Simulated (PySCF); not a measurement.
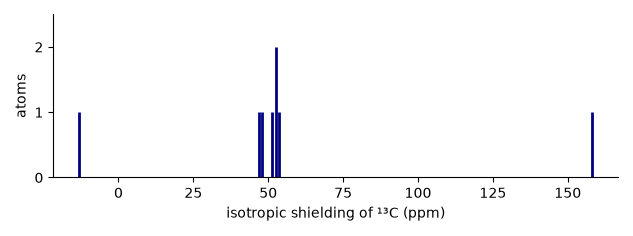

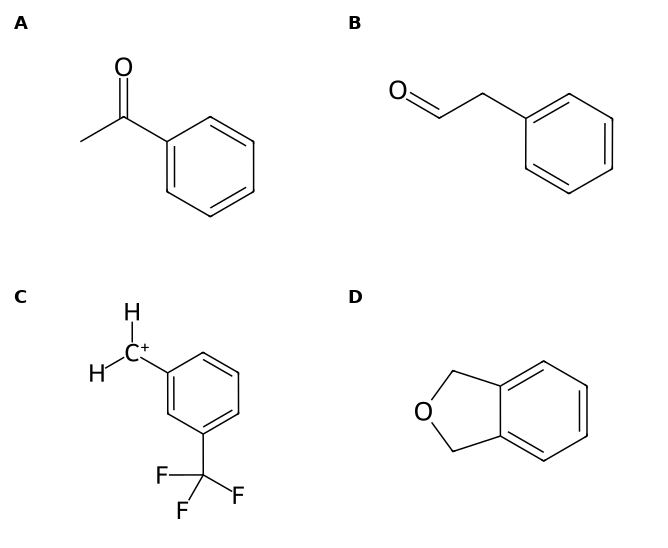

The sticks are computed shieldings of one of the molecules, for one fixed geometry (GFN2-xTB) with near-equal lines merged to their mean. Low shielding means a high chemical shift. Method: GIAO PBE0/pcSseg-1 NMR shielding, non-relativistic, gas phase (PySCF 2.14.0).

**Which molecule gives this pattern?**

A, `CC(=O)c1ccccc1`. Its 8 C atoms give lines at −13.2, 46.9, 47.9, 51.3, 52.5 (2 atoms), 53.6, 158.2 ppm.

Timing: 4 timed runs behind this (PBE0/pcSseg-1 NMR shielding; inputs of 17 atoms) needed 22 to 42 s of wall time each, on one thread (processor not recorded).
